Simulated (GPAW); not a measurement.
# W chain with a Se atom on top of one atom: one junction, four ways to compute it

The conductance of a W chain with a Se atom on top of one atom at zero bias, for electrons of each energy, on one geometry (GPAW), by PBE and DZP basis; PBE and SZP basis; PBE and SZ basis; LDA and DZP basis. SZ, SZP and DZP are atomic-orbital bases of growing size. The atoms stand where they were built, without relaxation. Spin–orbit coupling is left out. Both spins are treated alike.

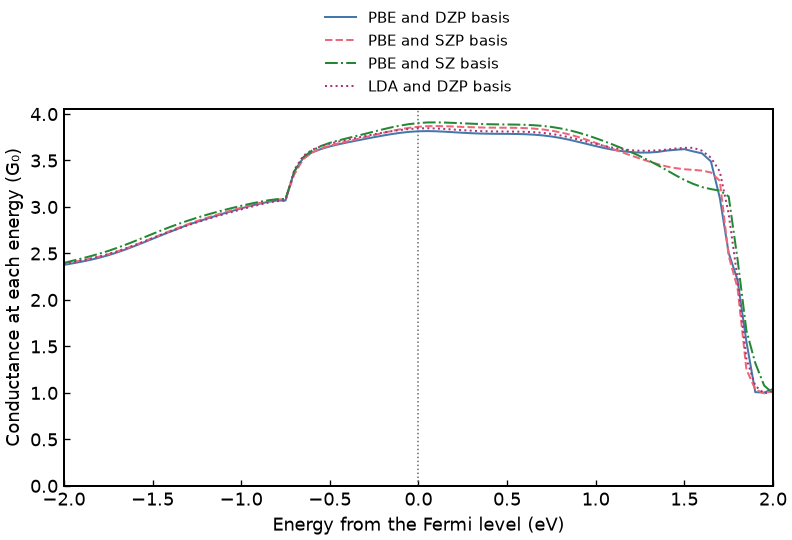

| run | conductance at the Fermi level (G₀ = 2e²/h) |
| --- | --- |
| PBE and DZP basis | 3.81 |
| PBE and SZP basis | 3.86 |
| PBE and SZ basis | 3.90 |
| LDA and DZP basis | 3.84 |

At the Fermi level the conductances lie within 3 % of each other. Over the whole window the curves differ from the first one by 0.07, 0.13 and 0.06 (root mean square). The largest difference from the first one anywhere in the window is 0.61 G₀.

Measured cost of this study's runs, whether or not they are used above (GPAW, transmission, W15Se, 16 atoms, k-mesh 1×1×3, transverse mesh 1×1), all on 1 thread of Arm Neoverse N1, shared host:

| level | basis | wall time |
| --- | --- | --- |
| PBE, LCAO | dzp | 5.8 min |
| PBE, LCAO | szp(dzp) | 3.6 min |
| PBE, LCAO | sz(dzp) | 2.7 min |
| LDA, LCAO | dzp | 5.2 min |
